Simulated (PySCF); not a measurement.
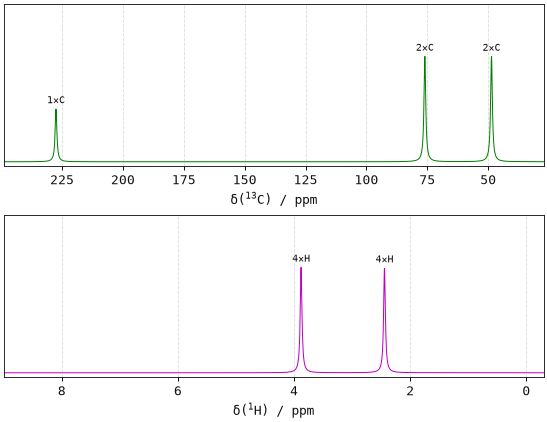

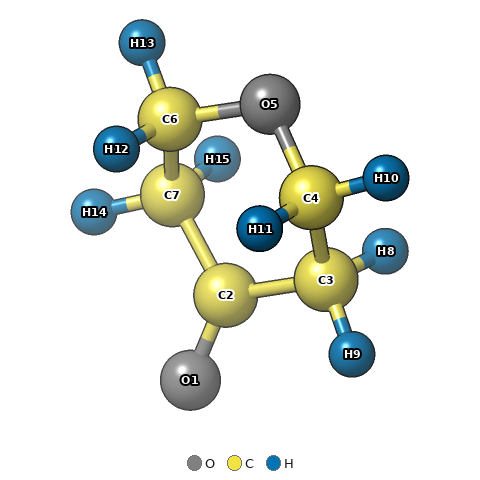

Spectrum and numbered structure of C₅H₈O₂ (tetrahydropyran-4-one), SMILES O=C1CCOCC1. GIAO shifts, WP04/pcSseg-2 (IEF-PCM chloroform) with PySCF 2.14.0, at a PBE0-D3(BJ)/def2-TZVP geometry (no frequency check), against TMS for ¹³C and TMS for ¹H computed at the same level. fully decoupled, line heights follow the number of nuclei, widths are arbitrary (no quadrupolar broadening); values of one conformer, averaged over nuclei that symmetry, rotation about single bonds or ring flips exchange, these motions taken as fast; other conformers aren't averaged in.

Question: Which ¹³C nuclei are the least shielded, and which the most?

Answer: Least shielded: C2 at 227.5 ppm. Most shielded: C3 and C7 at 48.7 ppm.

Question: Assign the ¹H signals to the numbered atoms.

Answer:
```csv
δ (ppm),nuclei,atoms
3.88,4,"H10, H11, H12, H13"
2.44,4,"H8, H9, H14, H15"
```

The WP04/pcSseg-2 NMR shielding run behind this (15 atoms in its input) took 65 s (wall time) on one thread of Intel Xeon Platinum 8375C, with a peak memory of 1.6 GiB. The host was shared with other jobs, which can slow a run.
